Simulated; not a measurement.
CH₃Cl₂Pb (charge −1)

```yaml
atoms:
  - { symbol: C, position_ang: [0.3695, -0.7805, -0.7419] }
  - { symbol: Cl, position_ang: [1.1325, -0.5253, -2.4107] }
  - { symbol: Cl, position_ang: [-1.4986, -0.0792, 2.2475] }
  - { symbol: Pb, position_ang: [-0.5846, 1.2584, 0.0776] }
  - { symbol: H, position_ang: [1.0634, 1.7351, 0.8929] }
  - { symbol: H, position_ang: [-0.3892, -1.5596, -0.8867] }
  - { symbol: H, position_ang: [1.1750, -1.1653, -0.1065] }
```

Geometry: B3LYP-D3(BJ)/def2-SVPD; core potentials replace the inner electrons of Pb.

The calculation used isolated molecule in a Gaussian basis; Kohn-Sham density functional theory, functional PBE0.

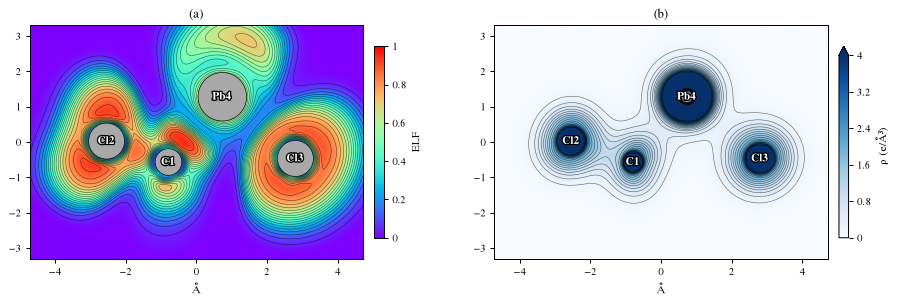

Figure 1. (a) electron localisation function; (b) electron density on the plane of atoms C1, Pb4 and Cl3. Grey discs cover the atomic cores in the ELF map.

Question: What does the map show?

Answer: The plane passes through C, Cl and Pb nuclei. C–Cl (1.85 Å): the density is about 1.1 e/Å³ at the midpoint; the ELF peaks at about 0.85 between the atoms, as expected for a covalent bond. C–Pb (2.40 Å): the density is about 0.51 e/Å³ at the midpoint; the ELF peaks at about 0.95 in the valence shell of C, 0.7 Å from its nucleus, and drops to about 0.25 between the two atoms. Pb–Cl (2.71 Å): ρ is about 0.32 e/Å³ halfway; the ELF peaks at about 0.85 in the valence shell of Cl, 0.8 Å from its nucleus, and drops to about 0.15 between the two atoms. The ELF also peaks beside Cl3 and Cl2, away from the bonds: lone-pair regions.

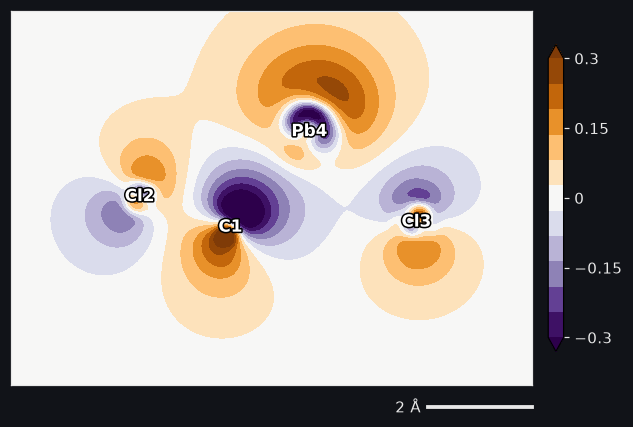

Figure 2. The HOMO on the plane of atoms C1, Pb4 and Cl3 (values in Å⁻³ᐟ²; the overall sign is arbitrary).

Question: Describe this orbital and give its energy.

Answer: Its weight (Hirshfeld) is mainly on Pb4 (about 50 %), H5 (about 15 %), C1 (about 15 %) and Cl3 (about 10 %). Its energy is −2.01 eV.

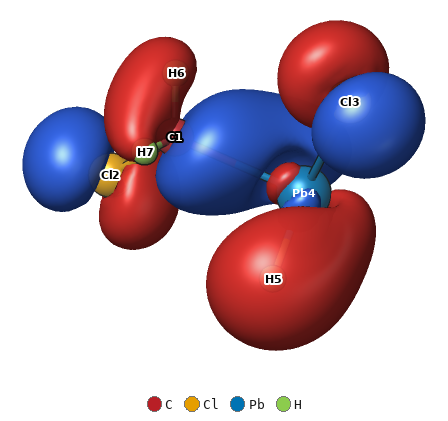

Figure 3. The HOMO−1 at ±0.08 Å⁻³ᐟ² (red and blue are the two phases), seen at a tilt.

Question: What is the character of this orbital?

Answer: By Hirshfeld shares it lies mainly on Pb4 (about 25 %), C1 (about 20 %), H5 (about 20 %), Cl3 (about 20 %) and Cl2 (about 15 %). Its energy is −2.80 eV.

Cost: the run behind this (7 atoms in its input) took 8.7 s of wall time on 2 threads of Arm Neoverse V1. The command was `dft run input.yaml --threads 2 --pin off --max-ram 5220MiB --events-out events.jsonl --progress --plain --runs-dir runs`. The host was shared, so the time is rough. The program was a development build.
